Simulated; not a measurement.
# Density of states of amorphous Si at 1.97 g/cm³ by PBE, PBEsol, r²SCAN and HSE06

Amorphous Si at 1.97 g/cm³. The cell has 80 atoms. It was melted and quenched with a classical force field, then relaxed with PBE. The same atoms were then run with PBE, PBEsol, r²SCAN and HSE06, each at the Γ point alone. Each curve has its zero at its own highest filled level.

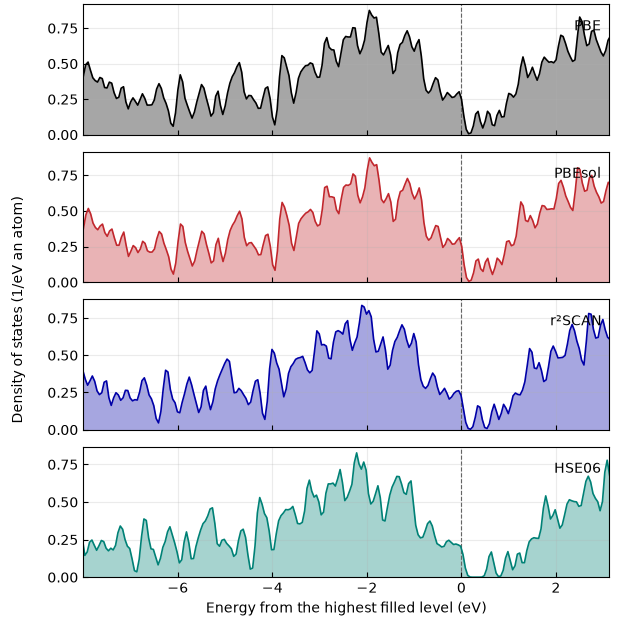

| functional | gap (eV) |
| --- | --- |
| PBE | 0.34 |
| PBEsol | 0.34 |
| r²SCAN | 0.36 |
| HSE06 | 0.62 |

From PBE to HSE06 the gap grows by 0.28 eV, from 0.34 to 0.62 eV.

Values given without a source come from calculations.

Wall times of the underlying runs (SCF and DOS, Si, 80 atoms, k-mesh 1×1×1), all on 4 threads of Arm Neoverse V1, shared host:

| level | cutoff | wall time |
| --- | --- | --- |
| PBE | 420 eV | 21 s |
| HSE06 | 420 eV | 4.5 min |
| r2SCAN | 500 eV | 67 s |
| PBEsol | 420 eV | 19 s |
